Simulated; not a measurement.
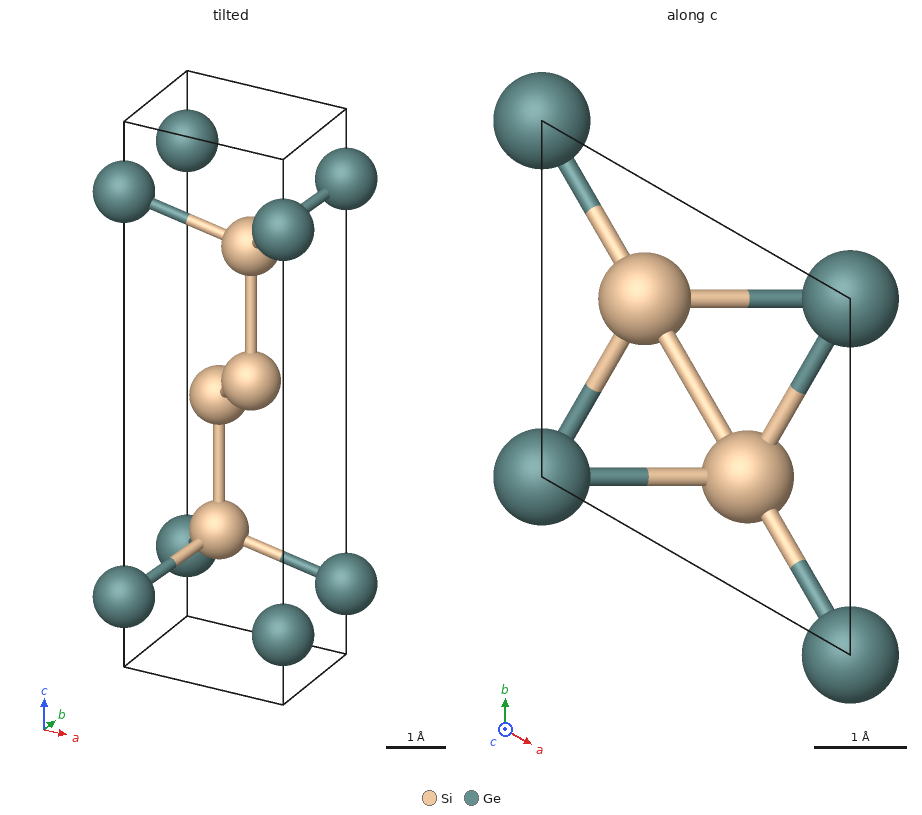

Shown here is a ball-and-stick view of the crystal, taken slightly off an axis and along the c axis. The edges of the conventional unit cell are marked.

Si$_{2}$Ge, space group P-3m1 (No. 164), a = 3.899 Å, b = 3.899 Å, c = 9.542 Å, α = 90.00°, β = 90.00°, γ = 120.00°. The structure comes from a structure type filled with these elements by a generator (whether the compound takes this form wasn't checked). Earlier steps of the study, as a rule a relaxation of our own, may have changed the cell and positions, so they can lie some per cent off the listed ones. It went into a calculation with the program.

This one geometry was computed with an electronic-structure code (DFT, plane waves, PAW) at five levels of theory: r2SCAN, PBE, HSE06, PBE0 and PBE with spin-orbit coupling. It was relaxed beforehand with r2SCAN.

Question: Which level gives the highest pressure at this volume, and what does that say about its equilibrium volume?

Answer: Highest: PBE (2.0 GPa) and PBE with spin-orbit coupling (2.0 GPa), which points to the largest equilibrium volume. Lowest, with the smallest volume: r2SCAN (0.0 GPa), HSE06 (0.1 GPa) and PBE0 (-0.1 GPa). Levels within 0.5 GPa of each other can't be told apart.

Question: How does the band gap change with the level of theory?

Answer: PBE with spin-orbit coupling: a gap of 0.50 eV, indirect; PBE: a gap of 0.58 eV, indirect; r2SCAN: a gap of 0.75 eV, indirect; HSE06: a gap of 1.09 eV, indirect; PBE0: a gap of 1.72 eV, indirect.

Question: Collect the results in a table.

Answer:
| level | cutoff (eV) | k-mesh of the run's cell | gap (eV) | pressure (GPa) |
| --- | --- | --- | --- | --- |
| r2SCAN | 500 | 12×12×4 | 0.75 | 0.0 |
| PBE | 420 | 12×12×4 | 0.58 | 2.0 |
| HSE06 | 420 | 6×6×2 | 1.09 | 0.1 |
| PBE0 | 420 | 6×6×2 | 1.72 | -0.1 |
| PBE with spin-orbit coupling | 420 | 12×12×4 | 0.50 | 2.0 |

Gaps are taken on the k-mesh, the band path or extra points of each run.

Timing: 5 timed runs behind this (inputs of 6 atoms) took 5.5 to 77 s of wall time each (median 27 s), on 4 threads of Arm Neoverse V2. For example: PBE band structure, 5.5 s; r2SCAN single point, 8.7 s; HSE06 single point, 75 s; PBE0 single point, 77 s. Launch command: `dft run input.yaml --threads 4 --pin off --max-ram 6451MiB --backend cpu --events-out ev --progress --plain --runs-dir out`. Each time covers all that its run computed. The hosts were shared, so the times are rough. The program was a development build.
